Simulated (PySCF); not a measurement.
```xyz
24
charge 0, multiplicity 1
Al    0.2321    1.0174    1.4963
C    -0.9563    2.5405    1.8555
C     1.7344    0.4423    2.6271
P    -1.0735   -0.9604    0.8164
Al   -0.2616   -1.0068   -1.5123
C     1.0119   -2.4891   -1.7233
C    -1.7313   -0.5565   -2.7368
P     0.9627    1.0321   -0.8592
H    -0.3869    3.4832    1.9193
H    -1.4837    2.4118    2.8161
H    -1.7245    2.6737    1.0762
H     1.3916    0.1799    3.6424
H     2.2586   -0.4388    2.2214
H     2.4813    1.2474    2.7325
H    -0.8351   -2.1318    1.5774
H    -2.4774   -0.8418    0.9688
H     0.4905   -3.4605   -1.7602
H     1.5845   -2.3899   -2.6612
H     1.7417   -2.5396   -0.8985
H    -2.3107    0.3179   -2.3978
H    -2.4367   -1.3995   -2.8318
H    -1.3563   -0.3288   -3.7489
H     2.3638    1.0000   -1.0677
H     0.6235    2.1969   -1.5917
```

What structure does this define?

Formula C₄H₁₆Al₂P₂. Coordination, clear cases only: 4 C tetrahedral.

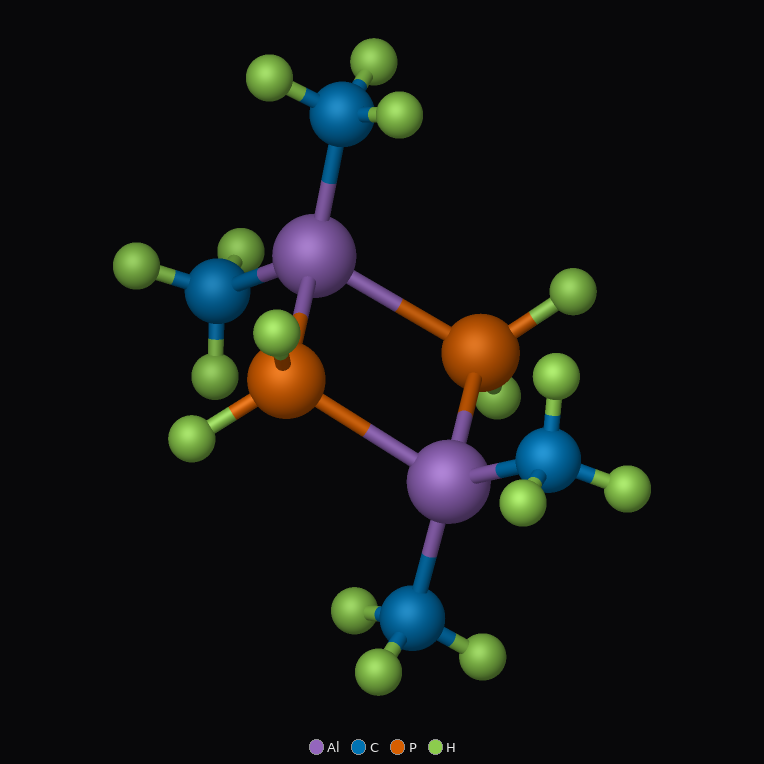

(Drawn from a calculation with PySCF.)

Run time: the PBE/pcSseg-1 Al:pcSseg-2 NMR shielding run behind this (24 atoms in its input) needed 32 s on 2 threads of AMD EPYC 9R45, with a peak memory of 1.9 GiB. The host was shared with other jobs.
